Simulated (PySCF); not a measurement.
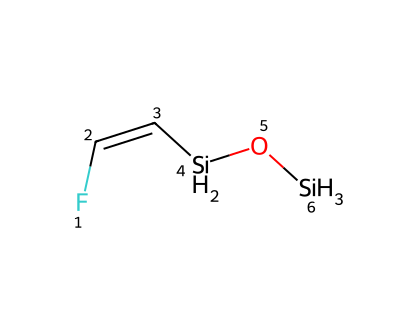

Skeletal drawing with numbered atoms; wedges and dashes mark any stereocentres. The configuration is that of a computed structure (PBE0-D3(BJ)/def2-SVP).

> Give the R/S and E/Z labels.

C2=C3: Z.

> Write the isomeric SMILES.

F/C=C\[SiH2]O[SiH3]

Cost: the PBE0-D3(BJ)/def2-SVP geometry optimisation behind this (13 atoms in its input) needed 59 s on one thread of Intel Xeon 6975P-C, with a peak memory of 0.54 GiB. The host was shared, so the time is rough.
